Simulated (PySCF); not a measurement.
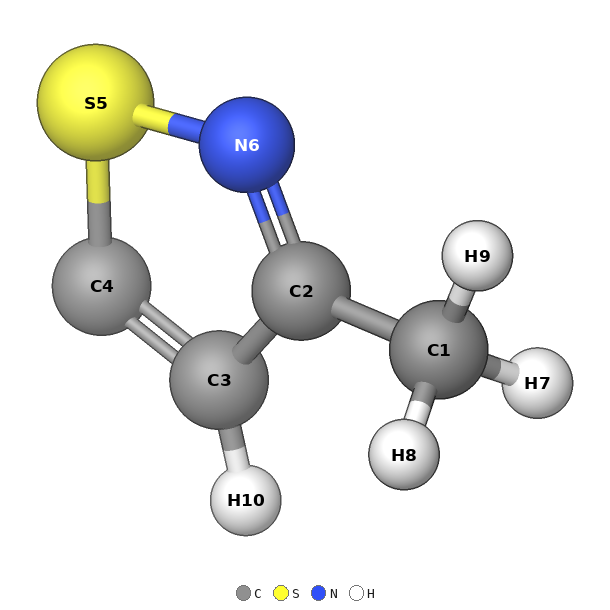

The species is neutral and a spin doublet. The computed structure is the end point of a GFN2-xTB optimisation. No frequency run is at hand to confirm it as a minimum. Method: UKS B3LYP, pcH-1 on C H N S, non-relativistic (PySCF 2.14.0).

Give the isotropic hyperfine couplings (Fermi-contact term alone) of C1, C2, C3, C4, S5, N6, H7, H8, H9, H10.

```
atom  isotope  a_iso (MHz)
  C1      13C         −1.5
  C2      13C         82.6
  C3      13C         39.8
  C4      13C        446.4
  S5      33S         19.1
  N6      14N         −8.3
  H7       1H          1.9
  H8       1H          1.9
  H9       1H          9.2
 H10       1H         22.9
```

The PySCF run behind this (10 atoms in its input) took 85 s on one thread of Intel Xeon at 2.5 GHz, with a peak memory of 0.7 GiB. The host was shared with other jobs, which can slow a run.
